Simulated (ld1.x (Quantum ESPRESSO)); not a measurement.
# An ultrasoft potential for Cu, from input to tests

Aim: build the potential from the settings below, then test how well it stands in for the atom: other configurations, scattering, ghost states and the plane-wave cutoff that it needs.

The numbers are computed with ld1.x (Quantum ESPRESSO) 7.5 (LDA (PZ), scalar-relativistic, spin-unpolarised reference atom).

### Step 1. The atom and the settings

The settings as typed:

| Quantity | Value |
| --- | --- |
| element | copper (Cu, Z = 29) |
| type | ultrasoft |
| frozen core | [Ne] |
| valence charge | 19 |
| reference configuration | 3s2 3p6 3d10 4s0 4p0 (charge +1) |
| partial waves | 3s (bound): rcut 1.00, rcutus 1.35 bohr; 4s (bound, empty): rcut 1.00, rcutus 1.35 bohr; 3p (bound): rcut 1.20, rcutus 1.45 bohr; 4p (bound, empty): rcut 1.20, rcutus 1.45 bohr; 3d (bound): rcut 1.00, rcutus 1.25 bohr; 3d channel at -0.65 Ry: rcut 1.00, rcutus 1.25 bohr |
| local potential | all-electron potential smoothed inside 1.20 bohr (lloc = -1) |
| core correction | Bessel-smoothed model core inside 0.60 bohr |
| augmentation charge | PSQ, inside the norm-conserving radii |

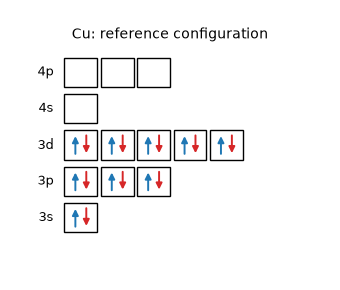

The outer shells as boxes. The arrows follow Hund's rule for the drawing; the calculation itself is spin-unpolarised.

An earlier all-electron run gives the scale for the radii.

All-electron outer shells of the reference configuration (LDA (PZ), scalar-relativistic, ld1.x):

| shell | level (eV) | outermost node (bohr) | outermost maximum (bohr) |
| --- | --- | --- | --- |
| 2s | -1068.84 | 0.07 | 0.20 |
| 2p | -924.89 | – | 0.16 |
| 3s | -122.84 | 0.29 | 0.61 |
| 3p | -80.75 | 0.26 | 0.62 |
| 3d | -14.01 | – | 0.60 |
| 4s | -12.16 | 0.89 | 2.11 |
| 4p | -6.63 | 0.97 | 2.74 |

### Step 2. Generating the potential

Cu.in

```
 &input
   title='Cu', zed=29., rel=1, dft='PZ', iswitch=3,
   config='[Ar] 3d10 4s0 4p0',
   nld=3, rlderiv=1.60, eminld=-11.0, emaxld=5.0, deld=0.04
 /
 &inputp
   pseudotype=3, tm=.true., lloc=-1, rcloc=1.20,
   nlcc=.true., new_core_ps=.true., rcore=0.60,
   which_augfun='PSQ', rmatch_augfun_nc=.true.,
   file_pseudopw='Cu.UPF', file_wfcaegen='ae.wfc', file_wfcncgen='nc.wfc', file_beta='beta', file_chi='chi', file_wfcusgen='us.wfc'
 /
6
3S  1  0   2.00   0.00  1.00  1.35  0.0
4S  2  0   0.00   0.00  1.00  1.35  0.0
3P  2  1   6.00   0.00  1.20  1.45  0.0
4P  3  1   0.00   0.00  1.20  1.45  0.0
3D  3  2  10.00   0.00  1.00  1.25  0.0
3D  3  2   0.00  -0.65  1.00  1.25  0.0
 &test
   configts(1)='3s2 3p6 3d10 4s0 4p0'
 /
```

Command:

```bash
$ ld1.x < Cu.in > Cu.out
```

What the program wrote to Cu.out (without the banner and most projector matrices):

```text
     Program LD1 v.7.5
     --------------------------- All-electron run ----------------------------

     Cu
     scalar relativistic calculation

     atomic number is 29.00
     dft =PZ   lsd =0 sic =0 latt =0  beta=0.20 tr2=1.0E-14
     Exchange-correlation= PZ
                           (   1   1   0   0   0   0   0)
     mesh =1199 r(mesh) = 100.25372 a.u. xmin = -7.00 dx = 0.01250
     1 Ry =  13.60569312 eV, c = 137.03599908

     n l     nl                  e(Ry)          e(Ha)          e(eV)
     1 0     1S 1( 2.00)      -649.8806      -324.9403     -8842.0764
     2 0     2S 1( 2.00)       -78.5580       -39.2790     -1068.8357
     2 1     2P 1( 6.00)       -67.9784       -33.9892      -924.8939
     3 0     3S 1( 2.00)        -9.0283        -4.5141      -122.8362
     3 1     3P 1( 6.00)        -5.9348        -2.9674       -80.7473
     3 2     3D 1(10.00)        -1.0295        -0.5147       -14.0067
     4 0     4S 1( 0.00)        -0.8936        -0.4468       -12.1583
     4 1     4P 1( 0.00)        -0.4875        -0.2437        -6.6326

     final scf error:  2.1E-15 reached in  29 iterations

     Etot =   -3303.898252 Ry,   -1651.949126 Ha,  -44951.825730 eV

     Ekin =    3351.688052 Ry,    1675.844026 Ha,   45602.039075 eV
     Encl =   -7943.289819 Ry,   -3971.644909 Ha, -108073.963663 eV
     Eh   =    1417.166826 Ry,     708.583413 Ha,   19281.536944 eV
     Exc  =    -129.463311 Ry,     -64.731656 Ha,   -1761.438086 eV

     normalization and overlap integrals

     s(1S/1S) =  1.000000  <r> =   0.0522  <r2> =    0.0037  r(max) =   0.0341
     s(2S/2S) =  1.000000  <r> =   0.2356  <r2> =    0.0655  r(max) =   0.1960
     s(2P/2P) =  1.000000  <r> =   0.2066  <r2> =    0.0524  r(max) =   0.1585
     s(3S/3S) =  1.000000  <r> =   0.7140  <r2> =    0.5902  r(max) =   0.6112
     s(3P/3P) =  1.000000  <r> =   0.7513  <r2> =    0.6691  r(max) =   0.6189
     s(3D/3D) =  1.000000  <r> =   1.0139  <r2> =    1.4171  r(max) =   0.6036
     s(4S/4S) =  1.000000  <r> =   2.5540  <r2> =    7.5110  r(max) =   2.1069
     s(4P/4P) =  1.000000  <r> =   3.3611  <r2> =   13.1631  r(max) =   2.7393

     ------------------------ End of All-electron run ------------------------

     --------------------- Generating US pseudopotential ---------------------

      Generating local potential from pseudized AE potential:
      Matching radius rcloc =   1.2000

      Local pseudo, rcloc= 1.200 Estimated cut-off energy=    16.88 Ry

      Computing core charge for nlcc:

       r > 0.60 : true rho core
      Core charge pseudized with two Bessel functions
      Integrated core pseudo-charge :   1.20
      Wfc-us  3S rcutus= 1.360  Estimated cut-off energy=    30.12 Ry
      Wfc-us  4S rcutus= 1.360  Estimated cut-off energy=    62.28 Ry
      Wfc-us  3P rcutus= 1.466  Estimated cut-off energy=    40.09 Ry
      Wfc-us  4P rcutus= 1.466  Estimated cut-off energy=    76.27 Ry
      Wfc-us  3D rcutus= 1.262  Estimated cut-off energy=    72.40 Ry
      Wfc-us  3D rcutus= 1.262  Estimated cut-off energy=    75.05 Ry

     Q pseudized with Bessel functions
     Expected ecutrho=     408.8960 due to l1=  2   l2=  2

     ------------------- End of pseudopotential generation -------------------

     [... the all-electron block is printed once more ...]


     Computing logarithmic derivative in   1.59038
     Computing logarithmic derivative in   1.59038
     Computing the partial wave expansion
     R is outside the sphere for l=    0 j= 0.00
     R is outside the sphere for l=    0 j= 0.00
     R is outside the sphere for l=    1 j= 0.00
     R is outside the sphere for l=    1 j= 0.00
     R is outside the sphere for l=    2 j= 0.00
     R is outside the sphere for l=    2 j= 0.00

     ---------------------- Testing the pseudopotential ----------------------

     Cu
     scalar relativistic calculation

     atomic number is 29.00   valence charge is 19.00
     dft =PZ   lsd =0 sic =0 latt =0  beta=0.20 tr2=1.0E-14
     mesh =1199 r(mesh) = 100.25372 xmin = -7.00 dx = 0.01250

     n l     nl             e AE (Ry)        e PS (Ry)    De AE-PS (Ry)
     1 0     3S   1( 2.00)       -9.02829       -9.02829       -0.00000
     2 1     3P   1( 6.00)       -5.93481       -5.93481       -0.00000
     3 2     3D   1(10.00)       -1.02947       -1.02948        0.00000
     2 0     4S   1( 0.00)       -0.89362       -0.89362       -0.00000
     3 1     4P   1( 0.00)       -0.48749       -0.48748       -0.00000

     eps = 9.8E-17  iter =  6

     Etot =   -3303.898252 Ry,   -1651.949126 Ha,  -44951.825730 eV
     Etotps =  -399.845837 Ry,    -199.922919 Ha,   -5440.179756 eV

     Ekin =      82.468285 Ry,      41.234143 Ha,    1122.038183 eV
     Encl =    -839.362739 Ry,    -419.681370 Ha,  -11420.111850 eV
     Ehrt =     343.766554 Ry,     171.883277 Ha,    4677.182239 eV
     Ecxc =     -41.874176 Ry,     -20.937088 Ha,    -569.727194 eV
     (Ecc =      -2.669933 Ry,      -1.334967 Ha,     -36.326290 eV)
     Epseu=      55.156239 Ry,      27.578120 Ha,     750.438865 eV

     ---------------------- End of pseudopotential test ----------------------
```

Run time: 2 s. Hardware: 1 thread, shared host. This counts the later configuration tests of the new file too.

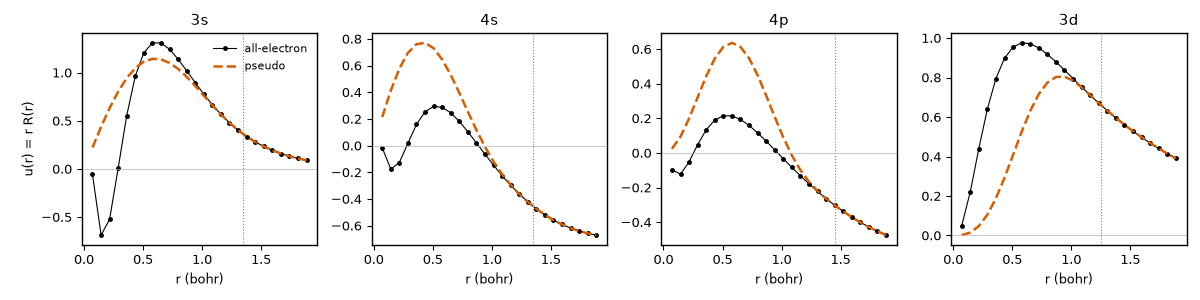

Bound waves of the atom and their pseudo partners (3s, 4s, 4p, 3d), with the matching radii dotted. The curves join 26 sampled radii, too few to resolve the innermost nodes.

### Step 3. Configuration tests

Cu.test.in

```
 &input
   title='Cu', zed=29., rel=1, dft='PZ', iswitch=2,
   config='[Ar] 3d10 4s0 4p0'
 /
 &test
   file_pseudo='Cu.UPF', nconf=10,
   configts(1)='3s2 3p6 3d10 4s0 4p0',
   configts(2)='3s2 3p6 3d10 4s1 4p0',
   configts(3)='3s2 3p6 3d9 4s0 4p0',
   configts(4)='3s2 3p6 3d8 4s0 4p0',
   configts(5)='3s2 3p6 3d10 4s0 4p1',
   configts(6)='3s1 3p6 3d10 4s1 4p0',
   configts(7)='3s2 3p6 3d9 4s2 4p0',
   configts(8)='3s2 3p6 3d7 4s0 4p0',
   configts(9)='3s2 3p6 3d10 4s1 4p0', lsdts(9)=1,
   configts(10)='3s2 3p6 3d9 4s0 4p0', lsdts(10)=1
 /
```

Command:

```bash
$ ld1.x < Cu.test.in > Cu.test.out
```

Cu.test.out, the pseudopotential blocks, each with the warnings that came before it:

```text
     ---------------------- Testing the pseudopotential ----------------------

     Cu
     scalar relativistic calculation

     atomic number is 29.00   valence charge is 19.00
     dft =PZ   lsd =0 sic =0 latt =0  beta=0.20 tr2=1.0E-14
     mesh =1199 r(mesh) = 100.25372 xmin = -7.00 dx = 0.01250

     n l     nl             e AE (Ry)        e PS (Ry)    De AE-PS (Ry)
     1 0     3S   1( 2.00)       -9.02829       -9.02829       -0.00000
     2 1     3P   1( 6.00)       -5.93481       -5.93481       -0.00000
     3 2     3D   1(10.00)       -1.02947       -1.02948        0.00000
     2 0     4S   1( 0.00)       -0.89362       -0.89362       -0.00000
     3 1     4P   1( 0.00)       -0.48749       -0.48748       -0.00000

     eps = 1.0E-16  iter =  6

     Etot =   -3303.898252 Ry,   -1651.949126 Ha,  -44951.825730 eV
     Etotps =  -399.845837 Ry,    -199.922919 Ha,   -5440.179756 eV

     Ekin =      82.468285 Ry,      41.234143 Ha,    1122.038183 eV
     Encl =    -839.362739 Ry,    -419.681370 Ha,  -11420.111850 eV
     Ehrt =     343.766554 Ry,     171.883277 Ha,    4677.182239 eV
     Ecxc =     -41.874176 Ry,     -20.937088 Ha,    -569.727194 eV
     (Ecc =      -2.669933 Ry,      -1.334967 Ha,     -36.326290 eV)
     Epseu=      55.156239 Ry,      27.578120 Ha,     750.438865 eV

     ---------------------- End of pseudopotential test ----------------------

     ---------------------- Testing the pseudopotential ----------------------

     Cu
     [...]
     n l     nl             e AE (Ry)        e PS (Ry)    De AE-PS (Ry)
     1 0     3S   1( 2.00)       -8.38991       -8.39069        0.00079
     2 1     3P   1( 6.00)       -5.29424       -5.29524        0.00100
     3 2     3D   1(10.00)       -0.39133       -0.39120       -0.00014
     2 0     4S   1( 1.00)       -0.35756       -0.35772        0.00016
     3 1     4P   1( 0.00)       -0.05769       -0.05754       -0.00016

     eps = 3.3E-15  iter = 10

     Etot =   -3304.518170 Ry,   -1652.259085 Ha,  -44960.260135 eV
     Etotps =  -400.465913 Ry,    -200.232957 Ha,   -5448.616322 eV
     dEtot_ae =      -0.619917 Ry
     dEtot_ps =      -0.620076 Ry,   Delta E=       0.000159 Ry

     [...]
     ---------------------- End of pseudopotential test ----------------------

     ---------------------- Testing the pseudopotential ----------------------

     Cu
     [...]
     n l     nl             e AE (Ry)        e PS (Ry)    De AE-PS (Ry)
     1 0     3S   1( 2.00)      -10.27453      -10.27447       -0.00006
     2 1     3P   1( 6.00)       -7.17126       -7.17111       -0.00015
     3 2     3D   1( 9.00)       -2.20362       -2.20247       -0.00115
     2 0     4S   1( 0.00)       -1.65738       -1.65767        0.00029
     3 1     4P   1( 0.00)       -1.13097       -1.13202        0.00105

     eps = 8.5E-15  iter = 11

     Etot =   -3302.304289 Ry,   -1651.152145 Ha,  -44930.138757 eV
     Etotps =  -398.252122 Ry,    -199.126061 Ha,   -5418.496151 eV
     dEtot_ae =       1.593963 Ry
     dEtot_ps =       1.593716 Ry,   Delta E=       0.000248 Ry

     [...]
     ---------------------- End of pseudopotential test ----------------------

     ---------------------- Testing the pseudopotential ----------------------

     Cu
     [...]
     n l     nl             e AE (Ry)        e PS (Ry)    De AE-PS (Ry)
     1 0     3S   1( 2.00)      -11.77128      -11.76925       -0.00203
     2 1     3P   1( 6.00)       -8.65268       -8.65145       -0.00123
     3 2     3D   1( 8.00)       -3.61951       -3.61359       -0.00592  !
     2 0     4S   1( 0.00)       -2.54486       -2.54507        0.00021
     3 1     4P   1( 0.00)       -1.91208       -1.91325        0.00118

     eps = 8.4E-15  iter = 10

     Etot =   -3299.411094 Ry,   -1649.705547 Ha,  -44890.774829 eV
     Etotps =  -395.361894 Ry,    -197.680947 Ha,   -5379.172603 eV
     dEtot_ae =       4.487158 Ry
     dEtot_ps =       4.483943 Ry,   Delta E=       0.003215 Ry

     [...]
     ---------------------- End of pseudopotential test ----------------------

     ---------------------- Testing the pseudopotential ----------------------

     Cu
     [...]
     n l     nl             e AE (Ry)        e PS (Ry)    De AE-PS (Ry)
     1 0     3S   1( 2.00)       -8.54403       -8.54534        0.00131
     2 1     3P   1( 6.00)       -5.44939       -5.45162        0.00224
     3 2     3D   1(10.00)       -0.54411       -0.54503        0.00092
     2 0     4S   1( 0.00)       -0.46441       -0.46502        0.00062
     3 1     4P   1( 1.00)       -0.13637       -0.13604       -0.00033

     eps = 1.7E-16  iter = 11

     Etot =   -3304.205276 Ry,   -1652.102638 Ha,  -44956.003006 eV
     Etotps =  -400.152423 Ry,    -200.076212 Ha,   -5444.351073 eV
     dEtot_ae =      -0.307024 Ry
     dEtot_ps =      -0.306586 Ry,   Delta E=      -0.000438 Ry

     [...]
     ---------------------- End of pseudopotential test ----------------------

     ---------------------- Testing the pseudopotential ----------------------

     Cu
     [...]
     n l     nl             e AE (Ry)        e PS (Ry)    De AE-PS (Ry)
     1 0     3S   1( 1.00)       -9.56788       -9.56564       -0.00223
     2 1     3P   1( 6.00)       -6.46102       -6.45724       -0.00379
     3 2     3D   1(10.00)       -1.48135       -1.48182        0.00047
     2 0     4S   1( 1.00)       -1.03068       -1.03015       -0.00053
     3 1     4P   1( 0.00)       -0.58330       -0.58264       -0.00066

     eps = 7.3E-15  iter = 13

     Etot =   -3295.571326 Ry,   -1647.785663 Ha,  -44838.532131 eV
     Etotps =  -391.517850 Ry,    -195.758925 Ha,   -5326.871715 eV
     dEtot_ae =       8.326926 Ry
     dEtot_ps =       8.327987 Ry,   Delta E=      -0.001062 Ry

     [...]
     ---------------------- End of pseudopotential test ----------------------

     ---------------------- Testing the pseudopotential ----------------------

     Cu
     [...]
     n l     nl             e AE (Ry)        e PS (Ry)    De AE-PS (Ry)
     1 0     3S   1( 2.00)       -8.77663       -8.77786        0.00124
     2 1     3P   1( 6.00)       -5.67190       -5.67344        0.00154
     3 2     3D   1( 9.00)       -0.71965       -0.71807       -0.00158
     2 0     4S   1( 2.00)       -0.44448       -0.44478        0.00030
     3 1     4P   1( 0.00)       -0.09477       -0.09415       -0.00062

     eps = 3.0E-15  iter = 12

     Etot =   -3304.370942 Ry,   -1652.185471 Ha,  -44958.256995 eV
     Etotps =  -400.319632 Ry,    -200.159816 Ha,   -5446.626068 eV
     dEtot_ae =      -0.472689 Ry
     dEtot_ps =      -0.473795 Ry,   Delta E=       0.001106 Ry

     [...]
     ---------------------- End of pseudopotential test ----------------------

     Warning: n=3, l=2 expected 0 nodes, found 1
     ---------------------- Testing the pseudopotential ----------------------

     Cu
     [...]
     n l     nl             e AE (Ry)        e PS (Ry)    De AE-PS (Ry)
     1 0     3S   1( 2.00)      -13.46616      -13.46124       -0.00492
     2 1     3P   1( 6.00)      -10.32851      -10.32613       -0.00237
     3 2     3D   1( 7.00)       -5.23669       -5.22235       -0.01433  !
     2 0     4S   1( 0.00)       -3.53710       -3.53601       -0.00109
     3 1     4P   1( 0.00)       -2.80922       -2.80548       -0.00375

     eps = 4.6E-15  iter =  9

     Etot =   -3294.998900 Ry,   -1647.499450 Ha,  -44830.743872 eV
     Etotps =  -390.959275 Ry,    -195.479638 Ha,   -5319.271924 eV
     dEtot_ae =       8.899352 Ry
     dEtot_ps =       8.886562 Ry,   Delta E=       0.012791 Ry

     [...]
     ---------------------- End of pseudopotential test ----------------------

     ---------------------- Testing the pseudopotential ----------------------

     Cu
     [...]
     n l     nl             e AE (Ry)        e PS (Ry)    De AE-PS (Ry)
     1 0     3S   1( 1.00)       -8.38455       -8.38503        0.00048
     2 1     3P   1( 3.00)       -5.28949       -5.29027        0.00079
     3 2     3D   1( 5.00)       -0.39215       -0.39201       -0.00014
     2 0     4S   1( 1.00)       -0.37955       -0.37970        0.00016
     3 1     4P   1( 0.00)       -0.07165       -0.07146       -0.00018
     1 0     3S   2( 1.00)       -8.38607       -8.38716        0.00109
     2 1     3P   2( 3.00)       -5.28985       -5.29105        0.00120
     3 2     3D   2( 5.00)       -0.38135       -0.38123       -0.00012
     2 0     4S   2( 0.00)       -0.32405       -0.32423        0.00018
     3 1     4P   2( 0.00)       -0.03555       -0.03546       -0.00009

     eps = 8.2E-15  iter = 12

     Etot =   -3304.531666 Ry,   -1652.265833 Ha,  -44960.443764 eV
     Etotps =  -400.479406 Ry,    -200.239703 Ha,   -5448.799905 eV
     dEtot_ae =      -0.633414 Ry
     dEtot_ps =      -0.633569 Ry,   Delta E=       0.000155 Ry

     [...]
     ---------------------- End of pseudopotential test ----------------------

     ---------------------- Testing the pseudopotential ----------------------

     Cu
     [...]
     n l     nl             e AE (Ry)        e PS (Ry)    De AE-PS (Ry)
     1 0     3S   1( 1.00)      -10.31251      -10.31609        0.00358
     2 1     3P   1( 3.00)       -7.20826       -7.21155        0.00330
     3 2     3D   1( 5.00)       -2.23742       -2.23775        0.00034
     2 0     4S   1( 0.00)       -1.66652       -1.66689        0.00038
     3 1     4P   1( 0.00)       -1.13700       -1.13752        0.00052
     1 0     3S   2( 1.00)      -10.23221      -10.22817       -0.00404
     2 1     3P   2( 3.00)       -7.13006       -7.12611       -0.00395
     3 2     3D   2( 4.00)       -2.16622       -2.16340       -0.00282
     2 0     4S   2( 0.00)       -1.64734       -1.64752        0.00018
     3 1     4P   2( 0.00)       -1.12431       -1.12605        0.00174

     eps = 9.2E-15  iter = 15

     Etot =   -3302.322088 Ry,   -1651.161044 Ha,  -44930.380917 eV
     Etotps =  -398.270714 Ry,    -199.135357 Ha,   -5418.749110 eV
     dEtot_ae =       1.576165 Ry
     dEtot_ps =       1.575123 Ry,   Delta E=       0.001041 Ry

     [...]
     ---------------------- End of pseudopotential test ----------------------
```

Excitation and ionisation energies from 3s2 3p6 3d10 4s0 4p0, with the error of the potential. Spin-polarised rows fill open shells by Hund's rule and count from the unpolarised reference. A star marks tests that logged a warning.

```csv
valence configuration,charge,ΔE all-electron (eV),error AE − PS (meV)
3s2 3p6 3d10 4s1 4p0,0,-8.434,+2.2
3s2 3p6 3d9 4s0 4p0,+2,21.687,+3.4
3s2 3p6 3d8 4s0 4p0,+3,61.051,+44
3s2 3p6 3d10 4s0 4p1,0,-4.177,-6.0
3s1 3p6 3d10 4s1 4p0,+1,113.294,-14
3s2 3p6 3d9 4s2 4p0,0,-6.431,+15
3s2 3p6 3d7 4s0 4p0 *,+4,121.082,+174
3s2 3p6 3d10 4s1 4p0 (spin-polarised),0,-8.618,+2.1
3s2 3p6 3d9 4s0 4p0 (spin-polarised),+2,21.445,+14
```

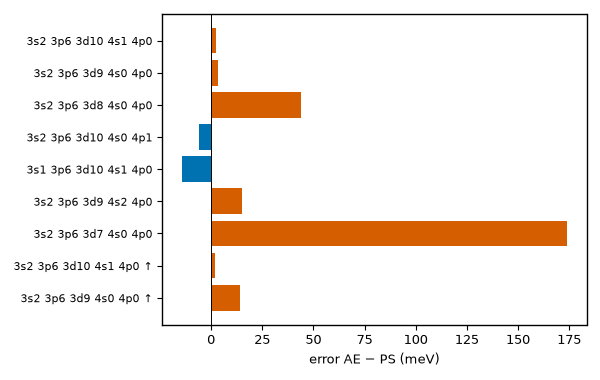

Error of the potential in each test configuration; ↑ marks spin-polarised tests.

### Step 4. Does it scatter like the atom?

Taken from the files of the generation run. The phase is arctan(r·u′/u) with u = r·R, unwrapped, with energies in Ry. A pole is an energy at which the radial function vanishes at the test radius. The pseudo phase is shifted by a multiple of π to meet the all-electron one at the reference energy. Levels narrower than the energy grid can be missing from the poles. Left out: s, where the overlap operator is not positive , so their phases aren't trusted. The last column is the largest difference on the grid between −1 and +1 Ry.

| channel | radius (bohr) | reference (Ry) | poles AE | poles PS | window around the reference with phases within 0.05 rad (Ry) | largest difference near zero (rad) |
| --- | --- | --- | --- | --- | --- | --- |
| p | 1.59 | -0.49 | -5.59 | -5.60 | below 1.2 | 0.028 |
| d | 1.59 | -1.03 | -0.23 | -0.23 | the whole range | 0.000 |

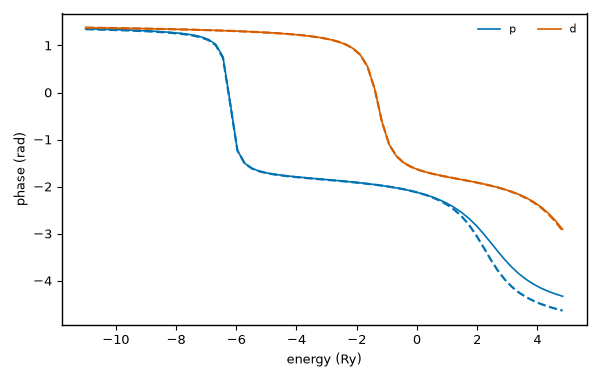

Phases by channel: all-electron solid, pseudo dashed.

### Step 5. Cutoff and ghost test in a Bessel basis

This step uses the generator's waves and projectors in a separate script. Basis: spherical Bessel functions vanishing at 20 bohr, q² up to the cutoff; potential fixed at the reference.

No cutoffs are read. The overlap operator is not positive in s (lowest eigenvalue -0.058), so the test is not defined there. The ghost test is not conclusive.

### Step 6. Results

| quantity | value |
| --- | --- |
| cutoffs | not determined |
| bound ghosts | not determined |
| largest test error (AE − PS), unpolarised tests | +174 meV, for 3s2 3p6 3d7 4s0 4p0 (this test logged a warning) |
| largest phase difference near zero energy, channels read | 0.028 rad |
| lowest eigenvalue of the overlap (Bessel basis) | -0.058 (s) |
| density cutoff estimated by the generator | 409 Ry |

**Reading.** The overlap operator is not positive definite in s, so a plane-wave run would break down once the basis is large enough. The worst unpolarised test, 3s2 3p6 3d7 4s0 4p0, is off by 174 meV on 121.1 eV; by total energies transferability rates as fair for so large an energy. That test lies far up in energy; among those under 40 eV, nearer to bonding, the largest error is 15 meV. No cutoffs are read. Ghosts could not be judged. Near zero energy the phases of the channels with partial waves that could be evaluated agree within 0.028 rad. These are tests on the free atom; a crystal test is still owed.
